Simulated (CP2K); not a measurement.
# A workflow on CH3FMg (MgMeF)

We compute a geometry optimisation (singlet CH3FMg, MNDOD), then energy and gradient (doublet CH3FMg+, MNDOD), then a structure relaxation (doublet CH3FMg+, MNDOD), then energy and forces (singlet CH3FMg, MNDOD) of CH3FMg. 

Program for the calculation: CP2K 2026.2.

3 further runs of the same task are left out: 3 set aside as unsound or not needed.

### 1 The system as given

CH3FMg has 6 atoms, charge 0, and is taken as a singlet. SMILES: `[CH3][Mg][F]`. The shape comes from GFN1-xTB, which is rough for such elements, and wasn't checked as a minimum. The run starts from this shape.

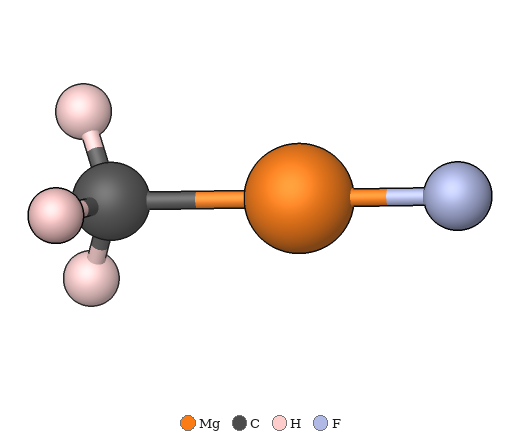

The structure, seen from a chosen angle (magnesium orange, carbon dark grey, hydrogen pink, fluorine light blue).

### 2 A geometry optimisation at MNDOD (run 1)

qs.inp

```
&FORCE_EVAL
 METHOD QUICKSTEP
 &DFT
  &QS
   METHOD MNDOD
   EPS_DEFAULT 1.0E-10
   &SE
    &COULOMB
     CUTOFF [angstrom] 50
     RC_RANGE [angstrom] 0
    &END COULOMB
    &EXCHANGE
     CUTOFF [angstrom] 50
     RC_RANGE [angstrom] 0
    &END EXCHANGE
   &END SE
  &END QS
  &POISSON
   PERIODIC NONE
   POISSON_SOLVER ANALYTIC
  &END POISSON
  &SCF
   SCF_GUESS ATOMIC
   EPS_SCF 1.0E-07
   MAX_SCF 80
   &DIAGONALIZATION
    ALGORITHM STANDARD
   &END DIAGONALIZATION
   &MIXING
    METHOD DIRECT_P_MIXING
    ALPHA 0.4
   &END MIXING
  &END SCF
  &PRINT
   &MOMENTS
    PERIODIC F
    REFERENCE COM
    MAX_MOMENT 1
   &END MOMENTS
   &MULLIKEN OFF
   &END MULLIKEN
   &HIRSHFELD OFF
   &END HIRSHFELD
  &END PRINT
 &END DFT
 &SUBSYS
  &CELL
   ABC 13.6 13.8 16.1
   PERIODIC NONE
  &END CELL
  &COORD
   Mg    -0.017630     0.002740    -1.251670
   C      0.001890    -0.001730     0.779460
   H     -0.432200     0.921930     1.155870
   H      1.027010    -0.085090     1.134990
   H     -0.574530    -0.845550     1.153070
   F     -0.004540     0.007710    -2.971710
  &END COORD
  &TOPOLOGY
   &CENTER_COORDINATES
   &END CENTER_COORDINATES
  &END TOPOLOGY
 &END SUBSYS
&END FORCE_EVAL

&MOTION
 &GEO_OPT
  OPTIMIZER BFGS
  MAX_ITER 100
  MAX_FORCE 4.5E-04
  RMS_FORCE 3.0E-04
 &END GEO_OPT
 &PRINT
  &TRAJECTORY
   &EACH
    GEO_OPT 1
   &END EACH
  &END TRAJECTORY
  &FORCES ON
   &EACH
    GEO_OPT 1
   &END EACH
  &END FORCES
  &RESTART OFF
  &END RESTART
  &RESTART_HISTORY OFF
  &END RESTART_HISTORY
 &END PRINT
&END MOTION

&GLOBAL
 PROJECT qs
 RUN_TYPE GEO_OPT
 PRINT_LEVEL LOW
&END GLOBAL
```

Run with:

```bash
$ OMP_NUM_THREADS=1 cp2k.psmp qs.inp > qs.out
```

The log of the run:

```text
CP2K| version string:                                       CP2K version 2026.2
[...]
 GLOBAL| Method name                                                        CP2K
[...]
 GLOBAL| Run type                                                        GEO_OPT
[...]
                             - Atoms:                                          6
[...]
                             - Spherical basis functions:                     15
[...]
 Number of electrons:                                                         16
[...]
     1 P_Mix/Diag. 0.40E+00    0.0     0.80628480       -21.3122180460 -2.13E+01
[...]
  *** SCF run converged in    16 steps ***
[...]
 ENERGY| Total FORCE_EVAL ( QS ) energy [hartree]            -24.846653686074511
[...]
 OPT| Step number                                                              0
[...]
 OPT| Total energy [hartree]                                      -24.8466536861
[...]
 OPT| Step number                                                              3
[...]
 OPT| Total energy [hartree]                                      -24.8548387782
[...]
 OPT| Step number                                                              4
[...]
 OPT| Total energy [hartree]                                      -24.8548417931
[...]
 ***                    GEOMETRY OPTIMIZATION COMPLETED                      ***
[...]
    13 DIIS/Diag.  0.41E-07    0.0     0.00000007       -24.8548417931  3.55E-15
  *** SCF run converged in    13 steps ***
  Core-core repulsion energy [eV]:                            497.80992751175035
  Core Hamiltonian energy [eV]:                             -1134.90829158538372
  Two-electron integral energy [eV]:                          -78.47255330356504
  Electronic energy [eV]:                                   -1174.14456823716637
  Total energy [eV]:                                         -676.33464072541608
  Atomic reference energy [eV]:                               672.24753413886515
  Heat of formation [kcal/mol]:                               -94.25092440070816
[...]
 SE_DIPOLE| Moment [Debye]          0.02900078       0.00554079      -1.97682994
 SE_DIPOLE| Derivative [a.u.]       0.00000000       0.00000000       0.00000000
 ENERGY| Total FORCE_EVAL ( QS ) energy [hartree]            -24.854841793077728
[...]
```

Run time: 0.28 s. Hardware: 1 thread of Arm Neoverse V2, shared host.

Step by step:

| step | energy from the first frame kept (eV) | largest force (eV/Å) |
| --- | --- | --- |
| 1 | 0.0000 | 1.2886 |
| 2 | -0.0530 | 0.3995 |
| 3 | -0.0560 | 0.0305 |
| 4 | -0.0560 | 0.0078 |
| 5 | -0.0560 | 0.0078 |

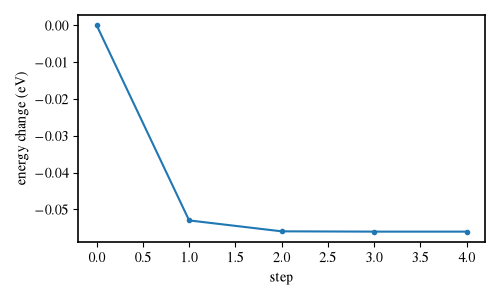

Energy along the run.

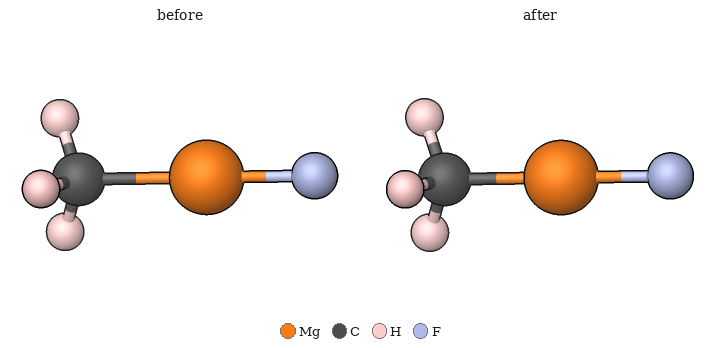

Before and after, at one scale.

After the run. Bond lengths: Mg1–C2 1.850 Å, Mg1–F6 1.738 Å, C2–H3 1.111 Å, C2–H4 1.112 Å, C2–H5 1.111 Å. Angles: C2–Mg1–F6 179.4°, Mg1–C2–H3 110.8°, Mg1–C2–H4 110.5°, Mg1–C2–H5 110.9°, H3–C2–H4 108.2°, H3–C2–H5 108.2°, H4–C2–H5 108.2°.

### 3 The doublet cation: energy and gradient at MNDOD (run 2)

mol.inp

```
&GLOBAL
  PROJECT_NAME mol
  RUN_TYPE ENERGY_FORCE
  PRINT_LEVEL MEDIUM
&END GLOBAL

&FORCE_EVAL
  METHOD QUICKSTEP
  &DFT
    CHARGE 1
    MULTIPLICITY 2
    UNRESTRICTED_KOHN_SHAM T
    &QS
      METHOD MNDOD
      EPS_DEFAULT 1.0E-10
      &SE
        &COULOMB
          CUTOFF [angstrom] 50
          RC_RANGE [angstrom] 0
        &END COULOMB
        &EXCHANGE
          CUTOFF [angstrom] 50
          RC_RANGE [angstrom] 0
        &END EXCHANGE
      &END SE
    &END QS
    &POISSON
      PERIODIC NONE
      POISSON_SOLVER ANALYTIC
    &END POISSON
    &SCF
      SCF_GUESS ATOMIC
      EPS_SCF 1.0E-07
      MAX_SCF 50
      &OT
        MINIMIZER DIIS
        PRECONDITIONER FULL_ALL
      &END OT
      &OUTER_SCF
        EPS_SCF 1.0E-07
        MAX_SCF 5
      &END OUTER_SCF
    &END SCF
    &PRINT
      &MOMENTS
        PERIODIC F
        REFERENCE COM
        MAX_MOMENT 1
      &END MOMENTS
      &MO_CUBES
        NLUMO 1
        NHOMO -1
        WRITE_CUBE F
      &END MO_CUBES
      &HIRSHFELD OFF
      &END HIRSHFELD
    &END PRINT
  &END DFT
  &SUBSYS
    &CELL
      ABC 13.6 13.8 16
      PERIODIC NONE
    &END CELL
    &COORD
      Mg     6.561494     6.864601     7.817532
      C      6.575191     6.860000     9.667341
      H      6.133956     7.798000    10.068387
      H      7.615988     6.775576    10.048769
      H      5.989429     6.003527    10.065638
      F      6.566503     6.869165     6.079863
    &END COORD
    &TOPOLOGY
      &CENTER_COORDINATES
      &END CENTER_COORDINATES
    &END TOPOLOGY
  &END SUBSYS
  &PRINT
    &FORCES ON
    &END FORCES
  &END PRINT
&END FORCE_EVAL
```

Run with:

```bash
$ OMP_NUM_THREADS=1 cp2k.psmp -i mol.inp > mol.out 2>&1
```

The log of the run:

```text
CP2K| version string:                                       CP2K version 2026.2
[...]
 GLOBAL| Method name                                                        CP2K
[...]
 GLOBAL| Run type                                                   ENERGY_FORCE
[...]
                             - Atoms:                                          6
[...]
                             - Spherical basis functions:                     15
[...]
 Number of electrons:                                                          8
[...]
     1 OT DIIS     0.15E+00    0.0     0.26905632       -21.3261841957 -2.13E+01
[...]
    13 OT DIIS     0.15E+00    0.0     0.00000010       -24.4907423512 -2.54E-11
  *** SCF run converged in    13 steps ***
  Core-core repulsion energy [eV]:                            497.80994997876189
  Core Hamiltonian energy [eV]:                             -1105.99903557175753
  Two-electron integral energy [eV]:                         -116.47581091383806
  Electronic energy [eV]:                                   -1164.23694102867648
  Total energy [eV]:                                         -666.42699104991459
  Atomic reference energy [eV]:                               672.24753413886515
  Heat of formation [kcal/mol]:                               134.22492294498915
[...]
 SE_DIPOLE| Moment [Debye]          0.01089051       0.02040709      -7.81906311
 SE_DIPOLE| Derivative [a.u.]       0.00000000       0.00000000       0.00000000
 *** WARNING in qs_scf_post_se.F:140 :: Printing of MO cube files not ***
 *** implemented for Semi-Empirical method.                           ***
 ENERGY| Total FORCE_EVAL ( QS ) energy [hartree]            -24.490742351178596
 FORCES| Atomic forces [hartree/bohr]
 FORCES|   Atom     x               y               z               |f|
 FORCES|      1 -1.95423839E-04  1.51883234E-04 -5.96574678E-02   5.96579812E-02
 FORCES|      2  1.00943374E-03 -2.33379106E-04  9.58519141E-02   9.58575133E-02
 FORCES|      3 -6.29339208E-03  1.27604550E-02 -2.02442818E-02   2.47440283E-02
 FORCES|      4  1.38044965E-02 -1.08281220E-03 -2.04913726E-02   2.47312142E-02
 FORCES|      5 -8.24983289E-03 -1.15309062E-02 -2.02821229E-02   2.47464351E-02
 FORCES|      6 -7.52814038E-05 -6.52406307E-05  2.48233309E-02   2.48235307E-02
 FORCES| Sum     6.24500451E-17  6.28837260E-17  8.32667268E-17
 FORCES| Total atomic force                                       1.21604765E-16
[...]
```

It took 0.9 s on 1 thread of Arm Neoverse V2, shared host.

### 4 The doublet cation: a geometry optimisation at MNDOD (run 3)

qs.inp

```
&GLOBAL
  PROJECT_NAME qs
  RUN_TYPE GEO_OPT
  PRINT_LEVEL LOW
&END GLOBAL
&FORCE_EVAL
  METHOD QS
  &DFT
    CHARGE 1
    MULTIPLICITY 2
    LSD T
    &QS
      METHOD MNDOD
      EPS_DEFAULT 1.0E-10
      &SE
        &COULOMB
          CUTOFF [angstrom] 50
          RC_RANGE [angstrom] 0
        &END COULOMB
        &EXCHANGE
          CUTOFF [angstrom] 50
          RC_RANGE [angstrom] 0
        &END EXCHANGE
      &END SE
    &END QS
    &POISSON
      PERIODIC NONE
      POISSON_SOLVER ANALYTIC
    &END POISSON
    &SCF
      SCF_GUESS ATOMIC
      EPS_SCF 1.0E-07
      MAX_SCF 50
      &OT
        MINIMIZER DIIS
        PRECONDITIONER FULL_ALL
      &END OT
      &OUTER_SCF
        EPS_SCF 1.0E-07
        MAX_SCF 5
      &END OUTER_SCF
    &END SCF
    &PRINT
      &MOMENTS
        PERIODIC F
        REFERENCE COM
        MAX_MOMENT 1
      &END MOMENTS
      &MULLIKEN OFF
      &END MULLIKEN
      &HIRSHFELD OFF
      &END HIRSHFELD
    &END PRINT
  &END DFT
  &SUBSYS
    &CELL
      ABC 13.6 13.8 16
      PERIODIC NONE
    &END CELL
    &COORD
      Mg     6.561494     6.864601     7.817532
      C      6.575191     6.860000     9.667341
      H      6.133956     7.798000    10.068387
      H      7.615988     6.775576    10.048769
      H      5.989429     6.003527    10.065638
      F      6.566503     6.869165     6.079863
    &END COORD
    &TOPOLOGY
      &CENTER_COORDINATES
      &END CENTER_COORDINATES
    &END TOPOLOGY
  &END SUBSYS
&END FORCE_EVAL
&MOTION
  &GEO_OPT
    OPTIMIZER BFGS
    MAX_ITER 100
    MAX_FORCE 4.5E-04
    RMS_FORCE 3.0E-04
  &END GEO_OPT
  &PRINT
    &TRAJECTORY
      &EACH
        GEO_OPT 1
      &END EACH
    &END TRAJECTORY
    &FORCES ON
      &EACH
        GEO_OPT 1
      &END EACH
    &END FORCES
    &RESTART OFF
    &END RESTART
    &RESTART_HISTORY OFF
    &END RESTART_HISTORY
  &END PRINT
&END MOTION
```

Run with:

```bash
$ OMP_NUM_THREADS=1 cp2k.psmp qs.inp > qs.out
```

The log of the run:

```text
CP2K| version string:                                       CP2K version 2026.2
[...]
 GLOBAL| Method name                                                        CP2K
[...]
 GLOBAL| Run type                                                        GEO_OPT
[...]
                             - Atoms:                                          6
[...]
                             - Spherical basis functions:                     15
[...]
 Number of electrons:                                                          8
[...]
     1 OT DIIS     0.15E+00    0.0     0.26905632       -21.3261841957 -2.13E+01
[...]
  *** SCF run converged in    13 steps ***
[...]
 ENERGY| Total FORCE_EVAL ( QS ) energy [hartree]            -24.490742351178596
[...]
 OPT| Step number                                                              0
[...]
 OPT| Total energy [hartree]                                      -24.4907423512
[...]
 OPT| Step number                                                              7
[...]
 OPT| Total energy [hartree]                                      -24.5152924407
[...]
 OPT| Step number                                                              8
[...]
 OPT| Total energy [hartree]                                      -24.5152926408
[...]
 ***                    GEOMETRY OPTIMIZATION COMPLETED                      ***
[...]
     6 OT DIIS     0.15E+00    0.0     0.00000009       -24.5152926408 -1.61E-11
  *** SCF run converged in     6 steps ***
  Core-core repulsion energy [eV]:                            493.61983166882015
  Core Hamiltonian energy [eV]:                             -1105.96546998208601
  Two-electron integral energy [eV]:                         -109.49880018488447
  Electronic energy [eV]:                                   -1160.71487007452811
  Total energy [eV]:                                         -667.09503840570801
  Atomic reference energy [eV]:                               672.24753413886515
  Heat of formation [kcal/mol]:                               118.81938372216344
[...]
 SE_DIPOLE| Moment [Debye]          0.02204775       0.01833558      -6.98646172
 SE_DIPOLE| Derivative [a.u.]       0.00000000       0.00000000       0.00000000
 ENERGY| Total FORCE_EVAL ( QS ) energy [hartree]            -24.515292640840041
[...]
```

It took 2.2 s on 1 thread of Arm Neoverse V2, shared host.

Step by step:

| step | energy from the first frame kept (eV) | largest force (eV/Å) |
| --- | --- | --- |
| 1 | 0.0000 | 1.9680 |
| 2 | -0.0933 | 1.3726 |
| 3 | -0.1339 | 0.3617 |
| 4 | -0.1402 | 0.1625 |
| 5 | -0.1448 | 0.1339 |
| 6 | -0.1456 | 0.0570 |
| 7 | -0.1456 | 0.0175 |
| 8 | -0.1456 | 0.0039 |
| 9 | -0.1456 | 0.0039 |

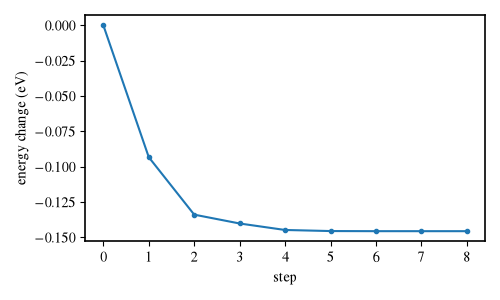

Energy along the run.

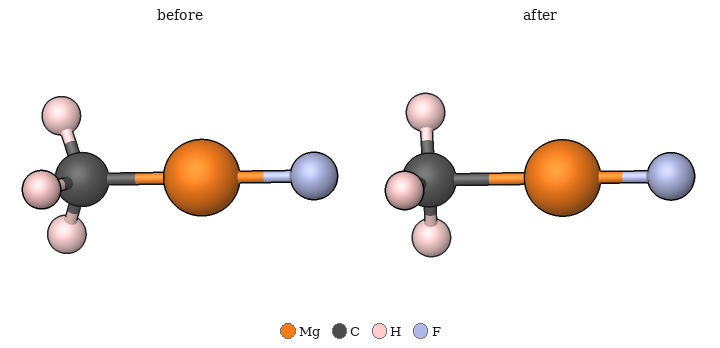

Before and after, at one scale.

After the run. Bond lengths: Mg1–C2 2.060 Å, Mg1–F6 1.679 Å, C2–H3 1.105 Å, C2–H4 1.105 Å, C2–H5 1.105 Å. Angles: C2–Mg1–F6 179.3°, Mg1–C2–H3 97.1°, Mg1–C2–H4 96.9°, Mg1–C2–H5 97.1°, H3–C2–H4 118.5°, H3–C2–H5 118.5°, H4–C2–H5 118.5°.

### 5 Energy and forces at MNDOD (run 4)

run.inp

```
&GLOBAL
  PROJECT_NAME run
  RUN_TYPE ENERGY_FORCE
  PRINT_LEVEL MEDIUM
&END

&FORCE_EVAL
  METHOD QUICKSTEP
  &DFT
    CHARGE 0
    MULTIPLICITY 1
    &QS
      METHOD MNDOD
      EPS_DEFAULT 1.0E-10
      &SE
        &COULOMB
          CUTOFF [angstrom] 50
          RC_RANGE [angstrom] 0
        &END
        &EXCHANGE
          CUTOFF [angstrom] 50
          RC_RANGE [angstrom] 0
        &END
      &END
    &END
    &POISSON
      PERIODIC NONE
      POISSON_SOLVER ANALYTIC
    &END
    &SCF
      SCF_GUESS ATOMIC
      EPS_SCF 1.0E-07
      MAX_SCF 80
      &DIAGONALIZATION
        ALGORITHM STANDARD
      &END
      &MIXING
        METHOD DIRECT_P_MIXING
        ALPHA 0.4
      &END
    &END
    # extra output
    &PRINT
      &MOMENTS
        PERIODIC F
        REFERENCE COM
        MAX_MOMENT 1
      &END
      &MO ON
        ENERGIES T
        OCCUPATION_NUMBERS T
        NDIGITS 6
        &EACH
          QS_SCF 0
        &END
        ADD_LAST NUMERIC
      &END
      &HIRSHFELD OFF
      &END
    &END
  &END
  # atoms, cell and kinds
  &SUBSYS
    &CELL
      ABC [angstrom] 13.7 13.9 15.9
      PERIODIC NONE
    &END
    &COORD
      Mg     6.557868     6.863890     7.722901
      C      6.575152     6.858774     9.782870
      H      6.106056     7.849400     9.925092
      H      7.670050     6.770369     9.906144
      H      5.953516     5.955554     9.922010
      F      6.563669     6.868302     6.043762
    &END
    &TOPOLOGY
      &CENTER_COORDINATES
      &END
    &END
  &END
  &PRINT
    &FORCES ON
    &END
  &END
&END
```

Run with:

```bash
$ OMP_NUM_THREADS=1 cp2k.psmp -i run.inp -o run.out
```

The log of the run:

```text
CP2K| version string:                                       CP2K version 2026.2
[...]
 GLOBAL| Method name                                                        CP2K
[...]
 GLOBAL| Run type                                                   ENERGY_FORCE
[...]
                             - Atoms:                                          6
[...]
                             - Spherical basis functions:                     15
[...]
 Number of electrons:                                                         16
[...]
     1 P_Mix/Diag. 0.40E+00    0.0     0.80089577       -21.3212644466 -2.13E+01
[...]
    17 DIIS/Diag.  0.48E-07    0.0     0.00000005       -24.8286384756 -3.94E-13
  *** SCF run converged in    17 steps ***
  Core-core repulsion energy [eV]:                            493.61985290552155
  Core Hamiltonian energy [eV]:                             -1133.25563761863691
  Two-electron integral energy [eV]:                          -71.97165496193408
  Electronic energy [eV]:                                   -1169.24146509960406
  Total energy [eV]:                                         -675.62161219408233
  Atomic reference energy [eV]:                               672.24753413886515
  Heat of formation [kcal/mol]:                               -77.80809454561673
[...]
 SE_DIPOLE| Moment [Debye]          0.03533762       0.00433993      -1.50968332
 SE_DIPOLE| Derivative [a.u.]       0.00000000       0.00000000       0.00000000
 ENERGY| Total FORCE_EVAL ( QS ) energy [hartree]            -24.828638475558407
 FORCES| Atomic forces [hartree/bohr]
 FORCES|   Atom     x               y               z               |f|
 FORCES|      1  2.88577263E-04 -1.51833188E-04  6.01783131E-02   6.01791965E-02
 FORCES|      2 -9.97936008E-04  2.29524826E-04 -9.34663070E-02   9.34719161E-02
 FORCES|      3  3.95883210E-03 -7.92246210E-03  2.05586855E-02   2.23852029E-02
 FORCES|      4 -8.45182112E-03  6.47796557E-04  2.07160409E-02   2.23831917E-02
 FORCES|      5  5.17150162E-03  7.12276437E-03  2.05827652E-02   2.23858979E-02
 FORCES|      6  3.08461353E-05  7.42095390E-05 -2.85694978E-02   2.85696108E-02
 FORCES| Sum     5.63785130E-17 -1.06685494E-16 -2.22044605E-16
 FORCES| Total atomic force                                       2.52713549E-16
[...]
```

Wall time 0.22 s (1 thread of Arm Neoverse V2, shared host).

### 6 Summary of results

| quantity | value |
| --- | --- |
| run 1, MNDOD: total energy at the end | -24.85484 Eh |
| run 1, MNDOD: dipole moment | 1.98 D |
| run 1, MNDOD: heat of formation | -94.3 kcal/mol |
| doublet cation, run 2: total energy | -24.49074 Eh |
| doublet cation, run 2: heat of formation at this unrelaxed shape | 134.2 kcal/mol |
| doublet cation, run 2: largest force on an atom | 4.929 eV/Å |
| doublet cation, run 3: total energy at the end | -24.51529 Eh |
| doublet cation, run 3: heat of formation | 118.8 kcal/mol |
| run 4, MNDOD: total energy | -24.82864 Eh |
| run 4, MNDOD: dipole moment | 1.51 D |
| run 4, MNDOD: HOMO energy | -9.05 eV |
| run 4, MNDOD: heat of formation at this unrelaxed shape | -77.8 kcal/mol |
| run 4, MNDOD: largest force on an atom | 4.807 eV/Å |
| adiabatic ionisation energy (to the doublet cation, no zero-point term) | 9.240 eV |

**Reading.** The adiabatic ionisation energy (to the doublet cation, no zero-point term) is 9.24 eV (213 kcal/mol). The largest force (run 4, MNDOD) is 4.81 eV/Å: the shape isn't a stationary point for this species at this level. The optimisation (run 1, MNDOD) took 4 steps. The optimisation (doublet cation, run 3) took 8 steps.
